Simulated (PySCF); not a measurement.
# CH4ClFOSi2 (SMILES F[Si]1(Cl)CO[SiH2]1): levels of theory compared

Wanted: a comparison of 6 runs (HF/STO-3G, HF/def2-SVP, B3LYP/6-31G*, PBE0/def2-SVP, BP86/6-311G**) of CH4ClFOSi2. 

Program for the calculation: PySCF 2.14.0.

**1. The structure to begin with**

CH4ClFOSi2: 10 atoms, total charge 0, spin state singlet. As SMILES, `F[Si]1(Cl)CO[SiH2]1`. The coordinates come from a PBE0-D4/def2-TZVP relaxation.

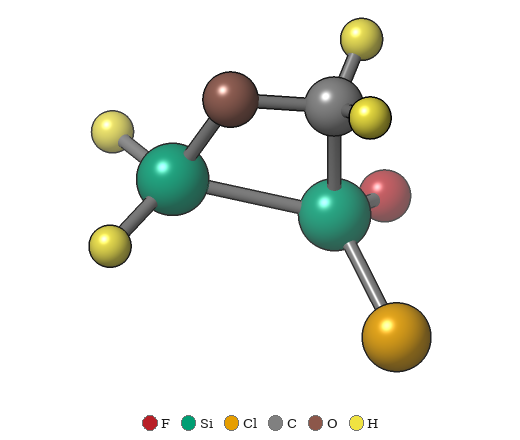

Viewed from a chosen angle; fluorine red, silicon teal, chlorine amber, carbon grey, oxygen brown, hydrogen yellow.

**2. Energy and forces at HF/STO-3G (run 1)**

Input file job.py:

```python
import pyscf.grad
from pyscf import gto, scf

system = gto.M(
    atom='''
F     -0.912738    -3.411523     3.097828
Si     0.661404    -1.722863     1.164449
Cl     4.102595    -3.430231     0.760237
C     -1.016484    -0.975477    -1.929788
O     -0.921053     1.748564    -1.774831
Si     0.296309     2.646939     1.005901
H     -2.982177    -1.614582    -2.005566
H     -0.049889    -1.610047    -3.640935
H     -1.570740     3.979385     2.630121
H      2.549807     4.292891     0.697498
''',
    verbose=4,
    max_memory=1860,
    spin=0,
    unit='bohr',
    basis='sto-3g',
)

myscf = scf.RHF(system)
myscf.conv_tol = 1e-10
myscf.kernel()
if not myscf.converged:
    myscf = myscf.newton().run(myscf.mo_coeff, myscf.mo_occ)

e_tot = myscf.e_tot
print('E(%s) = %.9f' % ('HF', e_tot))
grad = myscf.Gradients().kernel()
dip = myscf.dip_moment()
pop, q = myscf.mulliken_pop()
```

Launch:

```console
OMP_NUM_THREADS=1 python job.py
```

The program printed:

```text
PySCF version 2.14.0

[... 66 lines left out ...]
converged SCF energy = -1237.48825093629
[... 12 lines left out ...]
Dipole moment(X, Y, Z, Debye): -1.27054,  1.55847,  1.38126
[... 57 lines left out ...]
charge of    9H =     -0.14150
```

Wall time 4.2 s (1 thread of Intel Xeon at 2.70GHz, shared host); peak memory 0.12 GiB.

**3. Energy and gradient at HF/def2-SVP (run 2)**

Input file run.py:

```python
# F[Si]1(Cl)CO[SiH2]1
import pyscf.grad
from pyscf import gto, scf

molecule = gto.M(
    atom='''
F   -0.483000  -1.805300   1.639300
Si   0.350000  -0.911700   0.616200
Cl   2.171000  -1.815200   0.402300
C   -0.537900  -0.516200  -1.021200
O   -0.487400   0.925300  -0.939200
Si   0.156800   1.400700   0.532300
H   -1.578100  -0.854400  -1.061300
H   -0.026400  -0.852000  -1.926700
H   -0.831200   2.105800   1.391800
H    1.349300   2.271700   0.369100
''',
    max_memory=1860,
    charge=0,
    basis='def2-svp',
    verbose=4,
)

mf = scf.RHF(molecule)
mf.conv_tol = 1e-10
mf.kernel()
if not mf.converged:
    mf = mf.newton().run(mf.mo_coeff, mf.mo_occ)

e_tot = mf.e_tot
print('Final energy', e_tot)
grad = mf.Gradients().kernel()
dip = mf.dip_moment()
pop, q = mf.mulliken_pop()
```

Launch:

```console
OMP_NUM_THREADS=1 python run.py
```

The program printed:

```text
PySCF version 2.14.0

[... 66 lines left out ...]
converged SCF energy = -1251.47323957284
Final energy -1251.4732395728402
[... 11 lines left out ...]
Dipole moment(X, Y, Z, Debye):  0.03045,  0.28903,  0.17918
[... 127 lines left out ...]
charge of    9H =     -0.13646
```

Wall time 24 s (1 thread of Intel Xeon at 2.70GHz, shared host); peak memory 0.29 GiB.

Runs 3 to 5 aren't shown in full; the table further down has their settings and results.

**4. Energy and gradient at BP86/6-311G(d,p) (run 6)**

Input file job.py:

```python
from pyscf import gto, dft

system = gto.M(
    atom='''
F     -0.483000    -1.805300     1.639300
Si     0.350000    -0.911700     0.616200
Cl     2.171000    -1.815200     0.402300
C     -0.537900    -0.516200    -1.021200
O     -0.487400     0.925300    -0.939200
Si     0.156800     1.400700     0.532300
H     -1.578100    -0.854400    -1.061300
H     -0.026400    -0.852000    -1.926700
H     -0.831200     2.105800     1.391800
H      1.349300     2.271700     0.369100
''',
    charge=0,
    max_memory=1860,
    verbose=3,
    basis='6-311g**',
    spin=0,
)

myscf = dft.RKS(system, xc='bp86')
myscf.grids.level = 5
myscf.conv_tol = 1e-10
myscf.kernel()
if not myscf.converged:
    myscf = myscf.newton().run(myscf.mo_coeff, myscf.mo_occ)

e_final = myscf.e_tot
print('Final energy', e_final)
grad = myscf.nuc_grad_method().kernel()
myscf.analyze()
```

Launch:

```console
OMP_NUM_THREADS=1 python job.py
```

The program printed:

```text
converged SCF energy = -1255.05224007632
[... 30 lines left out ...]
MO #21  energy= -0.77944884672138  occ= 2
[... 26 lines left out ...]
MO #48  energy= 0.143431784888984  occ= 0
[... 26 lines left out ...]
MO #75  energy= 0.782878639785969  occ= 0
[... 26 lines left out ...]
MO #102 energy= 1.51767307348912   occ= 0
[... 26 lines left out ...]
MO #129 energy= 3.69958047159008   occ= 0
[... 26 lines left out ...]
MO #156 energy= 214.646159282467   occ= 0
[... 11 lines left out ...]
Dipole moment(X, Y, Z, Debye): -0.37962,  0.57026, -0.06244
```

Wall time 1.7 min (1 thread of Intel Xeon at 2.70GHz, shared host); peak memory 1.9 GiB.

**5. All runs side by side**

| run | level | integration grid | Cartesian functions | energy (Eh) | dipole moment (D) | HOMO energy (eV) | LUMO energy (eV) | wall time |
| --- | --- | --- | --- | --- | --- | --- | --- | --- |
| 1 | HF/STO-3G | – | no | -1237.488251 | 2.44 | -8.24 | 7.42 | 4.2 s |
| 2 | HF/def2-SVP | – | no | -1251.473240 | 0.34 | -10.80 | 3.06 | 24 s |
| 3 | B3LYP/6-31G* (spherical functions) | 5 | no | -1254.861912 | 0.59 | -7.71 | -0.65 | 59 s |
| 4 | B3LYP/6-31G* (Cartesian functions) | 5 | yes | -1254.871500 | 0.58 | -7.71 | -0.67 | 65 s |
| 5 | PBE0/def2-SVP | 5 | no | -1253.764797 | 0.28 | -7.96 | -0.44 | 62 s |
| 6 | BP86/6-311G** | 5 | no | -1255.052240 | 0.69 | -7.01 | -1.61 | 1.7 min |

**6. What came out**

| quantity | value |
| --- | --- |
| run 6: total energy | -1255.05224 Eh |
| run 6: dipole moment | 0.69 D |
| run 6: HOMO energy | -7.01 eV |
| run 6: LUMO energy | -1.61 eV |
| run 6: HOMO–LUMO gap | 5.40 eV |
| run 6: largest force on an atom | 1.381 eV/Å |

What this shows: The dipole moment (its size) runs from 0.28 D (PBE0/def2-SVP) to 2.44 D (HF/STO-3G). The two ends differ in method and basis. The HOMO–LUMO gap runs from 5.40 eV (BP86/6-311G**) to 15.66 eV (HF/STO-3G). Totals of different functionals can't be ranked against each other. In run 1 the basis is minimal, so the values are rough. All runs together took 5.3 min, the longest 1.7 min.
